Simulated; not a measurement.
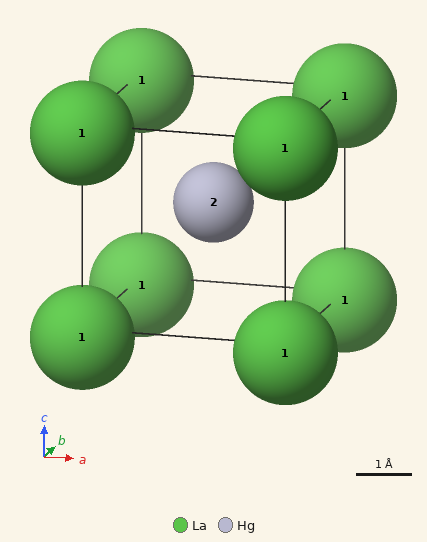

**Figure 1.** The structure as given in the input (spheres-only view of the cell of the calculation, set on other vectors, seen slightly off an axis; atoms are numbered from 1 in the order of the input).

## Run report: LaHg, single-point calculation

The run: single-point calculation of LaHg (P4mm, 2 atoms in the cell). Method and program: DFT PBE, scalar-relativistic, plane waves, PAW, no spin polarisation.

The structure was built on a prototype by a generator; it need not be a known phase. Figures and captions count atoms from 1; the log counts them from 0 in places.

The input:
```yaml
crystal:
  lattice:
    - [3.9148296863, 0.0, 0.0]
    - [0.0, 3.9148296863, 0.0]
    - [0.0, 0.0, 3.9148296863]
  atoms:
    - { symbol: La, position: [-0.0411256716, 0.0, 0.0] }
    - { symbol: Hg, position: [0.528478607, 0.5, 0.5] }
basis:
  ecutwfc: 420
kpoints:
  mp_grid: { grid: [12, 12, 12] }
hamiltonian:
  xc: pbe
scf:
  occupations: { method: gaussian, width: 0.15 }
output:
  forces: true
  stress: true
  eigenvalues: true
  write_density: true
  write_potential: true
  elf: true
  volumetric_format: npy
```

Launch command:
```bash
dft run input.yaml --threads 2 --pin off --max-ram 5120MiB --backend cpu --events-out ev --progress --plain --runs-dir out
```

Output:
```
Engine: dft, aarch64-unknown-linux-gnu
Pseudopotentials: kind: paw
Pseudopotential: La, paw, valence charge 11, recommended cutoff 420 eV (normal), La.paw
Pseudopotential: Hg, paw, valence charge 20, recommended cutoff 420 eV (normal), Hg.paw
Functional definition: PBE
  parameter kappa = 0.804
  parameter beta = 0.06672455060314922
  exchange = pbe_x(kappa = kappa, mu = beta*pi^2/3)
  correlation = pbe_c(beta = beta)
Crystal: 2 atoms, lattice volume = 59.998 Å³
Basis set: ecut = 420 eV, 1189 PW (Γ), exchange–correlation on 54×54×54 points (8 copies of the dense FFT grid, shifted against one another)
Bands: 20, of which v1, the nominal top of the filled ones, is band 16 counted from 1 (15 counted from 0)
Symmetry: 8 space group operations
Space group: P4mm (ITA 99), of the structure as read, at distance tolerance 3.9e-5 Å
k-points: 196 of 1728 (time reversal used)
Non-local potential: La, projectors of the file, l = 0: 3, l = 1: 2, l = 2: 2, l = 3: 3
Non-local potential: Hg, projectors of the file, l = 0: 3, l = 1: 2, l = 2: 2, l = 3: 1
PAW form: soft (Blöchl's): semilocal exchange-correlation on the pseudo side does not see the compensation charge
PAW one-centre angular grid: La, 590 points (default); XC on 64 Gauss nodes
PAW one-centre angular grid: Hg, 590 points (default); XC on 64 Gauss nodes
Initial density: superposition of atomic densities (neutral atoms: chi_scale 0, normalization atom), corrected by the library's trained network
Initial wavefunctions: pseudopotential atomic-orbital guess
Functional: x = pbe(κ = 0.804, μ = 0.2195149727645171), c = pbe(β = 0.06672455060314922)
SCF iter   1: F=—  HF=-20064.513059 eV  |F-HF|=—  |Δ(HF+E_count)|=         —  Δρ=1.97e-3  dr2=2.99e-3  ethr=1.77e-3  ⟨swp⟩=4.2  Hψ=15345  notcnv=0
preconditioner: auto → Kerker (q_TF=auto, 2.444 Å⁻¹)  [metal: Δε(μ)=0.002 eV  Ē_g=9.979 eV  σ=0.150 eV  W_gap=0.01  n_scr=18 (ndim 8)  ℏωp=22.0 eV  f_vac=0.000  D(μ)=2.93/eV (n_scr^D=26)]
SCF iter   2: F=—  HF=-20064.512646 eV  |F-HF|=—  |Δ(HF+E_count)|=   4.13e-4  Δρ=1.16e-3  dr2=1.19e-3  ethr=9.64e-6  ⟨swp⟩=2.9  Hψ=8164  notcnv=0
SCF iter   3: F=—  HF=-20064.512567 eV  |F-HF|=—  |Δ(HF+E_count)|=   7.91e-5  Δρ=2.15e-4  dr2=3.25e-5  ethr=3.84e-6  ⟨swp⟩=2.6  Hψ=6259  notcnv=0
SCF iter   4: F=—  HF=-20064.512602 eV  |F-HF|=—  |Δ(HF+E_count)|=   3.54e-5  Δρ=5.63e-5  dr2=3.21e-6  ethr=1.05e-7  ⟨swp⟩=2.0  Hψ=6305  notcnv=0
SCF iter   5: F=—  HF=-20064.512603 eV  |F-HF|=—  |Δ(HF+E_count)|=   3.27e-7  Δρ=1.61e-5  dr2=1.87e-7  ethr=1.04e-8  ⟨swp⟩=2.1  Hψ=6018  notcnv=0
SCF iter   6: F=-20064.512603 eV  HF=-20064.512603 eV  |F-HF|=2.67e-9  |Δ(HF+E_count)|=   6.02e-8  Δρ=3.69e-6  dr2=1.05e-8  ethr=3.23e-10  ⟨swp⟩=10.5  Hψ=29739  notcnv=0
SCF 1 converged in 6 iterations: F = -20064.512603 eV  dr2 = 1.05e-8
  greatest PAW one-centre occupation: 1.000 electrons in one spin orbital (limit 2), on the Hg atom at site 1 (counted from 0), in its partial waves of l = 0
SCF converged after 6 iterations
Free energy (F): -20064.512603 eV
Harris-Foulkes:  -20064.512603 eV  (|F-HF|=2.67e-9)
Internal energy: -20064.479510 eV  (E = F + TS)
E sigma→0 (E₀):  -20064.496056 eV
Entropy (-TS):   -0.033093 eV (-16.546 meV/atom)
Fermi energy:    12.991170 eV
--- Per-component energies (eV) ---
  E_band       = -462.280555
  E_kinetic    = 796.010890
  E_local      = -3383.272758  (includes V_loc(G=0)·N_el)
  E_nonlocal   = 165.395755
  E_hartree    = 1437.207618
  E_xc         = -360.568902
  E_vxc        = -410.943741  (∫ρ·V_xc dr)
  E_paw        = -15359.772309  (= ΣΔE_a)
  E_vpaw       = -503.890964  (= ΣTr[D̂ρ^β])
  E_aug_tail   = 0.000915  (compensation charges beyond the density's cutoff)
  E_ewald      = -3359.480718
  E_smearing   = -0.033093  (= −TS)
  E_closure    = 0.000000  (closes the sum)
  Σ components = -20064.512603   (vs F -20064.512603, Δ=0.00e0)
--- Forces (eV/Å), atoms counted from 1 ---
  atom   1  La     0.43068219     0.00000000     0.00000000
  atom   2  Hg    -0.43064858    -0.00000000     0.00000000
  max |Σ_I F_I| component: 3.36e-5 eV/Å
--- Stress (GPa, compression-positive) ---
        0.668946       0.000000       0.000000
        0.000000       0.935635       0.000000
        0.000000       0.000000       0.935635
  P = ⅓ Tr σ = 0.8467 GPa (8.467 kbar)
--- Band table (eV; the first three rows and the last of 196) ---
  k-point 0: bands = ["-102.3387", "-50.7583", "-50.7583", "-50.7445", "-20.1870", "-3.6611", "-3.6611", "-3.6345", "5.4597", "5.5202", "5.8280", "5.8800", "5.8800", "6.1582", "12.7748", "12.9717", "14.3304", "14.3304", "14.3944", "14.4402"]
  k-point 1: bands = ["-102.3387", "-50.7583", "-50.7583", "-50.7445", "-20.1843", "-3.7043", "-3.6587", "-3.6314", "5.4822", "5.5312", "5.8252", "5.8774", "5.8835", "6.2601", "12.7869", "12.9904", "14.2728", "14.3223", "14.3858", "14.4399"]
  k-point 2: bands = ["-102.3387", "-50.7585", "-50.7583", "-50.7445", "-20.1766", "-3.8193", "-3.6519", "-3.6232", "5.5153", "5.5893", "5.8207", "5.8704", "5.8902", "6.5539", "12.7956", "12.9421", "14.1453", "14.2922", "14.3530", "14.4409"]
  k-point 195: bands = ["-102.3387", "-50.7591", "-50.7591", "-50.7454", "-20.0687", "-4.0795", "-4.0795", "-4.0444", "5.8020", "5.8174", "5.8174", "6.1607", "6.1772", "9.8769", "11.0366", "11.0366", "11.3215", "14.4470", "14.4470", "14.4575"]
```

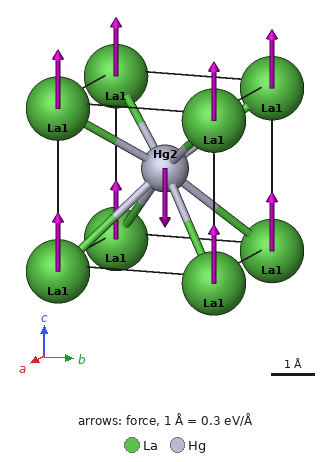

**Figure 2.** Forces on the atoms as pink arrows (ball-and-stick view of the cell of the calculation, set on other vectors, seen slightly off an axis; atoms are numbered from 1 in the order of the input). The largest act on La1 (0.43 eV/Å); Hg2 (0.43 eV/Å). The geometry is not a stationary point of this energy.

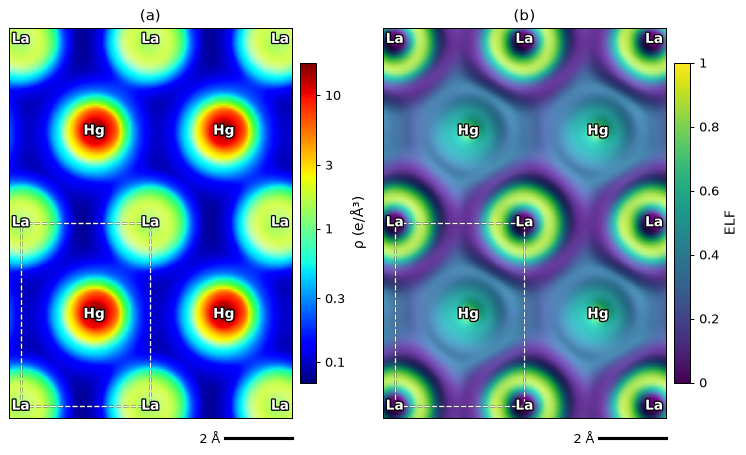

**Figure 3.** (a) valence electron density; (b) ELF on the (11̄0) plane of the conventional cell. The section cuts through La and Hg sites. La–Hg (3.24 Å): ρ is about 0.17 e/Å³ halfway; the ELF is about 0.15 at the midpoint; no shared electron pair. La–Hg (3.55 Å): ρ at the midpoint is about 0.11 e/Å³; the ELF is about 0.15 at the midpoint; no shared electron pair. Away from the nuclei the density in this plane falls to 0.07 e/Å³ at its lowest. The strong features right at La and Hg lie inside the PAW spheres (semicore, d or f shells) and say nothing about bonding. In a PAW calculation such maps are meaningful between the atoms, not at the nuclei.

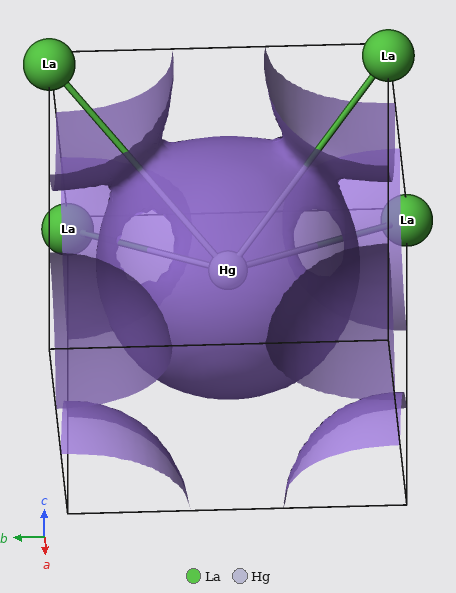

**Figure 4.** Isosurface of the valence charge density (pseudo) at 0.15 e/Å³ (purple), seen at an oblique angle. Sticks mark near contacts. The outline is the cell set on symmetry axes. At this value the density is joined into sheets; it holds about 90 % of the electrons treated as valence (semicore included). It is pinched off along the La–Hg (3.55 Å) contacts. On the grid the lowest density along these lines, outside the cores, is 0.17 e/Å³ (La–Hg, 3.24 Å) and 0.11 e/Å³ (La–Hg, 3.55 Å).

Key numbers:

```csv
quantity,value
outcome,converged
space group (tolerance 0.01 Å),P4mm (99)
electrons treated,31
free energy,−20064.5126 eV
Fermi energy,12.991 eV
gap on the k-point mesh,none (metallic)
pressure,0.85 GPa
largest force (length of the vector),0.431 eV/Å
hardware,"2 threads of Arm Neoverse V1, 24 GiB of memory available, shared host"
wall time,16 s (CPU time 31 s)
peak memory,0.53 GiB
```

Remarks:

Spin–orbit coupling is left out, which matters for Hg.
